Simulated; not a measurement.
## Run report: FeO, single-point calculation

- system: FeO (F-43m, 4 atoms in the cell)
- method: DFT PBEsol+U, non-collinear, scalar-relativistic, plane waves, PAW, Ueff = 5 eV on Fe atom 1 d; Ueff = 5 eV on Fe atom 3 d

The structure was built on a prototype by a generator; it need not be a known phase. The run did not end well. It belongs to a series of runs on one base structure; here: canted directions held. Figures and captions count atoms from 1; the log counts them from 0 in places.

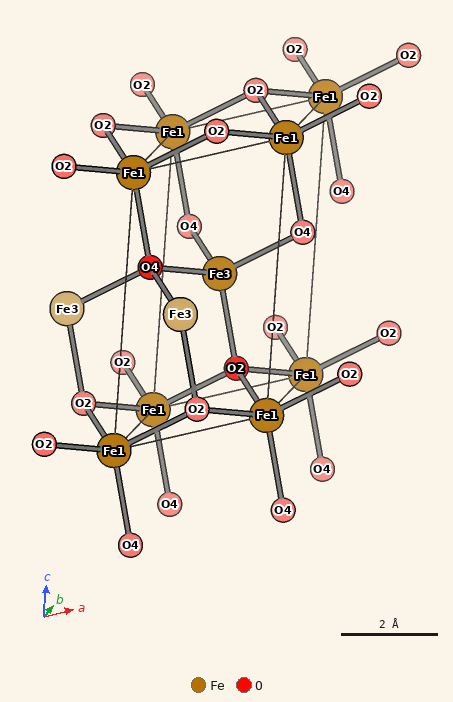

Figure 1. The structure (ball-and-stick view of the reduced cell, seen slightly off an axis; neighbours outside the cell are drawn fainter; atoms are numbered from 1 in the order of the input). An atom can appear more than once, as a periodic image. Near neighbours in the periodic cell (some may lie outside the picture): Fe has 4 O at 2.06 Å; O has 4 Fe at 2.06 Å.

Input file
```yaml
crystal:
  lattice:
    - [0.0, 2.38188308, 2.38188308]
    - [2.38188308, 0.0, 2.38188308]
    - [4.76376616, 4.76376616, 0.0]
  atoms:
    - { symbol: Fe, position: [0.0, 0.0, 0.0], spin: 4.0, spin_axis: [0.0, 0.0, 1.0] }
    - { symbol: O, position: [0.25, 0.25, 0.125] }
    - { symbol: Fe, position: [0.0, 0.0, 0.5], spin: 4.0, spin_axis: [0.5, 0.0, 0.866025] }
    - { symbol: O, position: [0.25, 0.25, 0.625] }
basis:
  ecutwfc: 420
  ecutrho_ratio: 4
kpoints:
  mp_grid: { grid: [7, 7, 7] }
hamiltonian:
  xc: pbesol
  hubbard:
    sites:
      - { site: 0, l: d, u_eff: 5.0, starting_ns: [{ occupation_matrix: s0 }] }
      - { site: 2, l: d, u_eff: 5.0, starting_ns: [{ occupation_matrix: s2 }] }
    occupation_matrices:
      s0:
        spinor_matrix:
          - [[0.97, 0.0], [0.0, 0.0], [0.0, 0.0], [0.0, 0.0], [0.0, 0.0], [0.0, 0.0], [0.0, 0.0], [0.0, 0.0], [0.0, 0.0], [0.0, 0.0]]
          - [[0.0, 0.0], [0.97, 0.0], [0.0, 0.0], [0.0, 0.0], [0.0, 0.0], [0.0, 0.0], [0.0, 0.0], [0.0, 0.0], [0.0, 0.0], [0.0, 0.0]]
          - [[0.0, 0.0], [0.0, 0.0], [0.97, 0.0], [0.0, 0.0], [0.0, 0.0], [0.0, 0.0], [0.0, 0.0], [0.0, 0.0], [0.0, 0.0], [0.0, 0.0]]
          - [[0.0, 0.0], [0.0, 0.0], [0.0, 0.0], [0.97, 0.0], [0.0, 0.0], [0.0, 0.0], [0.0, 0.0], [0.0, 0.0], [0.0, 0.0], [0.0, 0.0]]
          - [[0.0, 0.0], [0.0, 0.0], [0.0, 0.0], [0.0, 0.0], [0.97, 0.0], [0.0, 0.0], [0.0, 0.0], [0.0, 0.0], [0.0, 0.0], [0.0, 0.0]]
          - [[0.0, 0.0], [0.0, 0.0], [0.0, 0.0], [0.0, 0.0], [0.0, 0.0], [0.02, 0.0], [-0.00023, 0.0], [-0.00041, 0.0], [0.0, 0.0], [0.00082, 0.0]]
          - [[0.0, 0.0], [0.0, 0.0], [0.0, 0.0], [0.0, 0.0], [0.0, 0.0], [-0.00023, 0.0], [0.07795, 0.0], [0.10158, 0.0], [0.0, 0.0], [-0.2034, 0.0]]
          - [[0.0, 0.0], [0.0, 0.0], [0.0, 0.0], [0.0, 0.0], [0.0, 0.0], [-0.00041, 0.0], [0.10158, 0.0], [0.19808, 0.0], [0.0, 0.0], [-0.35657, 0.0]]
          - [[0.0, 0.0], [0.0, 0.0], [0.0, 0.0], [0.0, 0.0], [0.0, 0.0], [0.0, 0.0], [0.0, 0.0], [0.0, 0.0], [0.02, 0.0], [0.0, 0.0]]
          - [[0.0, 0.0], [0.0, 0.0], [0.0, 0.0], [0.0, 0.0], [0.0, 0.0], [0.00082, 0.0], [-0.2034, 0.0], [-0.35657, 0.0], [0.0, 0.0], [0.73397, 0.0]]
      s2:
        spinor_matrix:
          - [[0.90636, 0.0], [-2.0e-05, 0.0], [-3.0e-05, 0.0], [0.0, 0.0], [6.0e-05, 0.0], [0.2375, 0.0], [6.0e-05, 0.0], [0.0001, 0.0], [0.0, 0.0], [-0.00021, 0.0]]
          - [[-2.0e-05, 0.0], [0.91024, 0.0], [0.0068, 0.0], [0.0, 0.0], [-0.01363, 0.0], [6.0e-05, 0.0], [0.22301, 0.0], [-0.0254, 0.0], [0.0, 0.0], [0.05085, 0.0]]
          - [[-3.0e-05, 0.0], [0.0068, 0.0], [0.91829, 0.0], [0.0, 0.0], [-0.02389, 0.0], [0.0001, 0.0], [-0.0254, 0.0], [0.19298, 0.0], [0.0, 0.0], [0.08914, 0.0]]
          - [[0.0, 0.0], [0.0, 0.0], [0.0, 0.0], [0.90636, 0.0], [0.0, 0.0], [0.0, 0.0], [0.0, 0.0], [0.0, 0.0], [0.2375, 0.0], [0.0, 0.0]]
          - [[6.0e-05, 0.0], [-0.01363, 0.0], [-0.02389, 0.0], [0.0, 0.0], [0.95419, 0.0], [-0.00021, 0.0], [0.05085, 0.0], [0.08914, 0.0], [0.0, 0.0], [0.05901, 0.0]]
          - [[0.2375, 0.0], [6.0e-05, 0.0], [0.0001, 0.0], [0.0, 0.0], [-0.00021, 0.0], [0.08364, 0.0], [-0.00022, 0.0], [-0.00038, 0.0], [0.0, 0.0], [0.00077, 0.0]]
          - [[6.0e-05, 0.0], [0.22301, 0.0], [-0.0254, 0.0], [0.0, 0.0], [0.05085, 0.0], [-0.00022, 0.0], [0.1377, 0.0], [0.09478, 0.0], [0.0, 0.0], [-0.18978, 0.0]]
          - [[0.0001, 0.0], [-0.0254, 0.0], [0.19298, 0.0], [0.0, 0.0], [0.08914, 0.0], [-0.00038, 0.0], [0.09478, 0.0], [0.24979, 0.0], [0.0, 0.0], [-0.33269, 0.0]]
          - [[0.0, 0.0], [0.0, 0.0], [0.0, 0.0], [0.2375, 0.0], [0.0, 0.0], [0.0, 0.0], [0.0, 0.0], [0.0, 0.0], [0.08364, 0.0], [0.0, 0.0]]
          - [[-0.00021, 0.0], [0.05085, 0.0], [0.08914, 0.0], [0.0, 0.0], [0.05901, 0.0], [0.00077, 0.0], [-0.18978, 0.0], [-0.33269, 0.0], [0.0, 0.0], [0.74978, 0.0]]
    ns_hold: { iters: 8 }
scf:
  occupations: { method: gaussian, width: 0.05 }
  lower_state_search: "off"
  max_iter: 150
output:
  forces: true
  stress: true
  eigenvalues: true
  populations: true
  hubbard: { sites: [{ site: 0, l: d }, { site: 2, l: d }] }
  write_density: true
  write_potential: true
  elf: true
  volumetric_format: npy
magnetization:
  noncollinear: true
  spin_orbit: false
  spin_locking: { lock_directions: true }
```

Launched with:
```bash
dft run input.yaml --threads 2 --pin off --max-ram 3072MiB --backend cpu --events-out ev --progress --plain --runs-dir out
```

What the program printed
```
Warning: output.stress: scf.convergence.dr2_threshold = 1e-7 eV (the SCF's general default) is looser than the 4e-10 eV advised for a printed stress (1e-10 eV for each atom of the cell: 4). What an SCF threshold leaves in a stress goes as its square root, and in the free energy as the threshold itself, and one threshold admits the most on a small cell: of the crystals measured, under no hybrid functional and no lock of the moments, on runs that ended without the residual-converged pass, on stresses that held no estimate of that error, the worst erred by over 100 MPa in a component at 1e-7 eV an atom and by under 5 at 1e-10. Set scf.convergence.dr2_threshold to 4e-10 eV or tighter. The threshold is an SCF's pass mark: one that does not reach it within its budget of iterations ends unconverged, or closes short of it on a stop that the run arms, and scf.convergence.dr2_threshold's page says what that costs each kind of run
Warning: output.stress: the lock of the moments that magnetization.spin_locking holds to the close lets an SCF meet its threshold on dr2 anywhere within the lock's freeze window, and the stress can move with the moments there: no threshold on dr2 bounds that. The window is the square root of the freeze energy over magnetization.spin_locking.lambda. Set magnetization.spin_locking.freeze_energy_tol to 1e-7 of magnetization.spin_locking.lambda or tighter (1e-7 eV at magnetization.spin_locking.lambda's default), and hold the SCF's own gates tight with it: the threshold on dr2 and, on a non-collinear run, whose gate on the magnetisation can be let go, scf.convergence.magnetization_residual_energy_tol, under 2e-7 eV over the cell's volume in cubic angstroms (a run under these bars is not thereby shown to hold its stress)
Fe: projections on atomic orbitals take those of the free atom [Ne] 3s2 3p6 3d6 4s2, of charge +0.00 (hamiltonian.pseudopotentials.projection_atoms); the dataset's partial waves leave at most 1.1e-6 of an orbital's norm unspanned inside its sphere
O: projections on atomic orbitals take those of the free atom [He] 2s2 2p4, of charge +0.00 (hamiltonian.pseudopotentials.projection_atoms); the dataset's partial waves leave at most 1.9e-8 of an orbital's norm unspanned inside its sphere
Engine: dft, x86_64-unknown-linux-gnu
Pseudopotentials: kind: paw
Pseudopotential: Fe, paw, valence charge 16, recommended cutoff 420 eV (normal), Fe.paw
Pseudopotential: O, paw, valence charge 6, recommended cutoff 420 eV (normal), O.paw
Functional definition: PBEsol
  exchange = pbesol_x
  correlation = pbesol_c
Crystal: 4 atoms, lattice volume = 54.053 Å³
Basis set: ecut = 420 eV, 1075 PW (Γ), exchange–correlation on 48×48×96 points (8 copies of the dense FFT grid, shifted against one another)
Bands: 54, of which v1, the nominal top of the filled ones, is band 44 counted from 1 (43 counted from 0)
Symmetry: 1 space group operations
Magnetic group: BNS 1.1 (UNI 1), of the structure as read, at distance tolerance 3.8e-5 Å
k-points: 343
Non-local potential: Fe, projectors of the file, l = 0: 3, l = 1: 2, l = 2: 3, l = 3: 1
Non-local potential: O, projectors of the file, l = 0: 2, l = 1: 2, l = 2: 1
PAW form: soft (Blöchl's): semilocal exchange-correlation on the pseudo side does not see the compensation charge
PAW frozen core: Fe, regenerated for the run's functional, and the local potential with it (the file was generated under x = pbe(κ = 0.804, μ = 0.2195149727645171), c = pbe(β = 0.06672455060314922))
PAW frozen core: O, regenerated for the run's functional, and the local potential with it (the file was generated under x = pbe(κ = 0.804, μ = 0.2195149727645171), c = pbe(β = 0.06672455060314922))
PAW one-centre angular grid: Fe, 590 points (default); XC on 64 Gauss nodes
PAW one-centre angular grid: O, 110 points (default); XC on 64 Gauss nodes
Initial density: superposition of atomic densities (chi_scale 0.1, normalization cell, long waves kept (reshape's long-wave potential 0.00 eV rms))
Starting moments: Σ|m| = 8 μB on 2 of 4 sites
Initial wavefunctions: pseudopotential atomic-orbital guess
Functional: x = pbesol(κ = 0.804, μ = 0.12345679012345678), c = pbesol(β = 0.046)
SCF iter   1: F=-10009.032781 eV  HF=-10014.624632 eV  |F-HF|=5.59e0  |Δ(HF+E_count)|=         —  Δρ=1.45e-1  dr2=7.20e0  dr2_m=8.55e-1  ethr=3.10e-3  |M|=7.71e0 ∫|m|=7.98e0 μB  |m|>n=0.0e0 m-floor=0.0e0 τ_xc=1.4e-2 mc-row=0.0e0  β_m=0.30  ⟨swp⟩=6.1  Hψ=59598  notcnv=0
preconditioner: auto → none  [insulator: Δε(μ)=0.051 eV  Ē_g=8.742 eV  σ=0.050 eV  W_gap=0.53  n_scr=16 (ndim 8)  ℏωp=26.7 eV  f_vac=0.000  D(μ)=0.10/eV (n_scr^D=0)  ε∞_Penn≈10.3]
SCF iter   2: F=-10013.439225 eV  HF=-10013.363721 eV  |F-HF|=7.55e-2  |Δ(HF+E_count)|=    1.26e0  Δρ=6.39e-2  dr2=9.81e-1  dr2_m=4.29e-1  ethr=3.10e-3  |M|=7.78e0 ∫|m|=8.05e0 μB  |m|>n=0.0e0 m-floor=0.0e0 τ_xc=1.1e-2 mc-row=0.0e0  β_m=0.33  ⟨swp⟩=3.6  Hψ=42753  notcnv=0  defer=647
preconditioner: auto → Kerker (q_TF=auto, 2.636 Å⁻¹)  [metal: Δε(μ)=0.012 eV  Ē_g=9.711 eV  σ=0.050 eV  W_gap=0.13  n_scr=16 (ndim 8)  ℏωp=26.7 eV  f_vac=0.001  D(μ)=0.60/eV (n_scr^D=2)]
spin=Noncollinear: Kerker preconditioning applied to the charge; magnetization (m_x, m_y, m_z) channels mix plain (no charge-response kernel on spin).
SCF iter   3: F=-10013.676191 eV  HF=-10013.560563 eV  |F-HF|=1.16e-1  |Δ(HF+E_count)|=   1.97e-1  Δρ=4.32e-2  dr2=4.17e-1  dr2_m=2.00e-1  ethr=2.23e-3  |M|=7.77e0 ∫|m|=8.03e0 μB  |m|>n=0.0e0 m-floor=0.0e0 τ_xc=1.1e-2 mc-row=0.0e0  β_m=0.65  ⟨swp⟩=2.0  Hψ=24371  notcnv=0  defer=655
SCF iter   4: F=-10013.748463 eV  HF=-10013.759258 eV  |F-HF|=1.08e-2  |Δ(HF+E_count)|=   1.99e-1  Δρ=1.17e-2  dr2=6.05e-2  dr2_m=1.03e-2  ethr=9.48e-4  |M|=7.78e0 ∫|m|=8.05e0 μB  |m|>n=0.0e0 m-floor=0.0e0 τ_xc=1.1e-2 mc-row=0.0e0  β_m=0.70  ⟨swp⟩=3.2  Hψ=27932  notcnv=0  defer=655
SCF iter   5: F=-10013.766610 eV  HF=-10013.766470 eV  |F-HF|=1.39e-4  |Δ(HF+E_count)|=   7.21e-3  Δρ=3.40e-3  dr2=5.26e-3  dr2_m=2.13e-4  ethr=1.38e-4  |M|=7.79e0 ∫|m|=8.06e0 μB  |m|>n=0.0e0 m-floor=0.0e0 τ_xc=1.1e-2 mc-row=0.0e0  β_m=0.79  ⟨swp⟩=2.3  Hψ=32164  notcnv=0  defer=749
SCF iter   6: F=-10013.767239 eV  HF=-10013.767467 eV  |F-HF|=2.28e-4  |Δ(HF+E_count)|=   9.97e-4  Δρ=1.30e-3  dr2=1.06e-3  dr2_m=9.28e-6  ethr=1.19e-5  |M|=7.79e0 ∫|m|=8.05e0 μB  |m|>n=0.0e0 m-floor=0.0e0 τ_xc=1.1e-2 mc-row=0.0e0  β_m=0.87  ⟨swp⟩=2.1  Hψ=29106  notcnv=0  defer=749
SCF iter   7: F=-10013.767554 eV  HF=-10013.767559 eV  |F-HF|=5.26e-6  |Δ(HF+E_count)|=   9.18e-5  Δρ=3.59e-4  dr2=6.40e-5  dr2_m=2.19e-6  ethr=2.42e-6  |M|=7.79e0 ∫|m|=8.06e0 μB  |m|>n=0.0e0 m-floor=0.0e0 τ_xc=1.1e-2 mc-row=0.0e0  β_m=0.92  ⟨swp⟩=2.0  Hψ=26057  notcnv=0  defer=749
SCF iter   8: F=-10013.767585 eV  HF=-10013.767582 eV  |F-HF|=2.67e-6  |Δ(HF+E_count)|=   2.32e-5  Δρ=8.23e-5  dr2=2.16e-6  dr2_m=1.20e-7  ethr=1.45e-7  |M|=7.79e0 ∫|m|=8.06e0 μB  |m|>n=0.0e0 m-floor=0.0e0 τ_xc=1.1e-2 mc-row=0.0e0  β_m=0.96  ⟨swp⟩=2.1  Hψ=26103  notcnv=0  defer=749
SCF iter   9: F=-10013.767585 eV  HF=-10013.767585 eV  |F-HF|=6.18e-9  |Δ(HF+E_count)|=   2.27e-6  Δρ=3.28e-5  dr2=1.62e-7  dr2_m=1.67e-7  ethr=4.92e-9  |M|=7.79e0 ∫|m|=8.06e0 μB  |m|>n=0.0e0 m-floor=0.0e0 τ_xc=1.1e-2 mc-row=0.0e0  β_m=0.96  ⟨swp⟩=2.1  Hψ=26227  notcnv=0  defer=749
Mixer restart at iter 9: flushing history
SCF iter  10: F=-10013.821522 eV  HF=-10013.767640 eV  |F-HF|=5.39e-2  |Δ(HF+E_count)|=         —  Δρ=3.85e-5  dr2=5.38e-7  dr2_m=1.33e-8  ethr=3.67e-10  |M|=7.79e0 ∫|m|=8.06e0 μB  |m|>n=0.0e0 m-floor=0.0e0 τ_xc=1.1e-2 mc-row=0.0e0  β_m=0.96  ⟨swp⟩=2.3  Hψ=28237  notcnv=0  defer=749
SCF iter  11: F=-10013.825292 eV  HF=-10013.825208 eV  |F-HF|=8.44e-5  |Δ(HF+E_count)|=   5.76e-2  Δρ=1.80e-3  dr2=1.27e-3  dr2_m=4.55e-4  ethr=3.67e-10  |M|=7.80e0 ∫|m|=8.06e0 μB  |m|>n=0.0e0 m-floor=0.0e0 τ_xc=1.2e-2 mc-row=0.0e0  β_m=0.98  ⟨swp⟩=6.0  Hψ=63694  notcnv=0  defer=749
SCF iter  12: F=-10013.825736 eV  HF=-10013.826743 eV  |F-HF|=1.01e-3  |Δ(HF+E_count)|=   1.53e-3  Δρ=2.08e-3  dr2=1.36e-3  dr2_m=1.05e-4  ethr=3.67e-10  |M|=7.80e0 ∫|m|=8.07e0 μB  |m|>n=0.0e0 m-floor=0.0e0 τ_xc=1.2e-2 mc-row=0.0e0  β_m=0.94  ⟨swp⟩=5.0  Hψ=66695  notcnv=0  defer=665
Error: SIGTERM received: cancelled by the caller after 12 completed SCF iterations
```

Outcome

```tsv
quantity	value
outcome	stopped at the time limit
space group (tolerance 0.01 Å)	F-43m (216)
hardware	2 threads of Intel Xeon (Sapphire Rapids), 32 GiB of memory available, shared host
wall time	76 s (CPU time 2.5 min)
peak memory	1.7 GiB
```

What went wrong

The run was cut off by its time limit, so the output is incomplete. Notes on the run: the SCF threshold is looser than advised for the printed stress.
